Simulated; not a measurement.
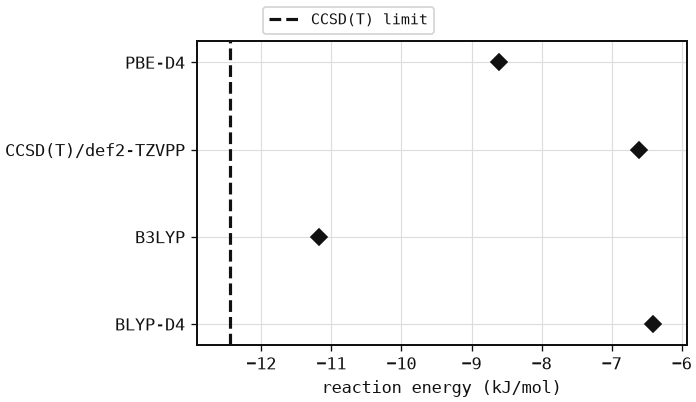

Electronic reaction energy of CH₃ClF₂SSi (CS[Si](F)(F)Cl) + HI (I) → SiIClF₂ (F[Si](F)(Cl)I) + CH₄S (CS) (SMILES in brackets) at several levels (functionals in def2-TZVPP unless a basis is named), isolated molecules at PBE0-D4 triple-zeta geometries, minima by their frequencies, no zero-point or thermal terms. The line is frozen-core CCSD(T) at the basis limit (MP2 extrapolated from triple and quadruple zeta, plus CCSD(T) less MP2 in a smaller set). No dispersion term is added to B3LYP. The distance of CCSD(T)/def2-TZVPP to the limit includes basis error. Core potentials past Kr. The limit lies 5.8 kJ/mol from CCSD(T)/def2-TZVPP, so the line itself is uncertain by a part of that.

Which level comes closest to the line (CCSD(T) limit), and which misses most?

Answer. Closest B3LYP (−11.2 kJ/mol), against −12.4 kJ/mol; farthest BLYP-D4 (−6.4 kJ/mol).

Give the values.

Answer.
```csv
level,kJ/mol,less CCSD(T) limit
PBE-D4,−8.6,3.8
CCSD(T)/def2-TZVPP,−6.6,5.8
B3LYP,−11.2,1.3
BLYP-D4,−6.4,6.0
CCSD(T) limit,−12.4,0.0
```

Known limits of this run: outer-core shells are correlated without core-valence functions, which makes the correlated values less sure; spin-orbit coupling is left out, and with I it can shift these values; one conformer of each flexible molecule.
